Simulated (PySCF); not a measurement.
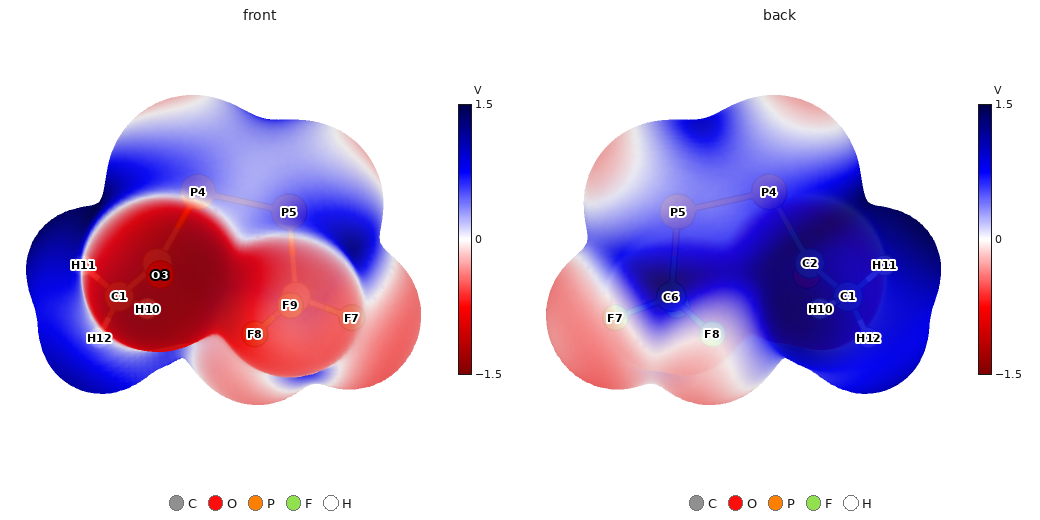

The picture shows: C$_{3}$H$_{3}$F$_{3}$OP$_{2}$ (SMILES CC(=O)/P=P\C(F)(F)F). The electrostatic potential painted on the density surface at 0.002 e/bohr³, seen from the front and from behind; red is negative and blue positive.

Geometry: GFN2-xTB.

Computed with PySCF 2.14.0, PBE0/pcSseg-1, SCF density, gas phase, non-relativistic.

```xyz
12

C    -1.8510   -0.3291    0.5917
C    -0.9907    0.5006   -0.3040
O    -0.7834    1.6749   -0.2091
P    -0.3281   -0.4123   -1.8265
P     1.6682   -0.6175   -1.5502
C     2.0305    0.0778    0.1979
F     3.2329   -0.3578    0.5969
F     1.1571   -0.3301    1.1389
F     2.0655    1.4108    0.2351
H    -1.3118   -1.2191    0.9118
H    -2.7268   -0.6484    0.0271
H    -2.1612    0.2496    1.4585
```

**Describe the electrostatic potential map.**

The most negative region (about −1.3 V) lies over O3, the most positive (about +1.4 V) over C2, P4 and H11. O3 is a likely acceptor of a hydrogen bond.

The PBE0/pcSseg-1 NMR shielding run behind this (12 atoms in its input) took 40 s on one thread of Intel Xeon Platinum 8375C, with a peak memory of 0.81 GiB. The host was shared, so the time is rough.
